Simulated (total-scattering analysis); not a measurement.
# C at different temperatures

The plot shows three simulated samples of C that differ in temperature. The method: classical molecular dynamics, AIREBO (Stuart, Tutein and Harrison, J. Chem. Phys. 112, 6472 (2000)). Each curve is an average over some 3 ps. The melt was made from a random start and cooled at 400 K/ps.

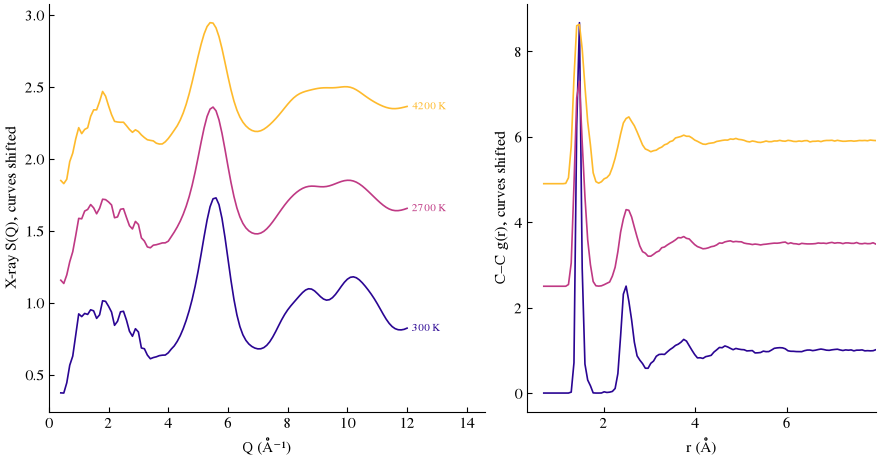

```
temperature (K)  density (g/cm³)  highest peak of S(Q) (Å⁻¹)  S there  C–C distance (Å)  C around C up to 1.9 Å
            300             1.83                        5.56     1.73              1.45                     2.9
           2700             1.83                        5.49     1.61              1.45                     2.9
           4200             1.83                        5.44     1.53              1.44                     2.9
```

On cooling from 4200 to 300 K the highest peak of S(Q) grows from 1.53 to 1.73: the colder the sample, the sharper its local order. The volume was kept fixed, so the density says nothing about thermal expansion. In this model the atoms hardly diffuse even at 4200 K: the sample is stiff or solid at all of these temperatures.

Run time: 15 min on 1 thread of Arm Neoverse V1, shared host (LAMMPS, dynamics of 67590 steps in all, C, 600 atoms).
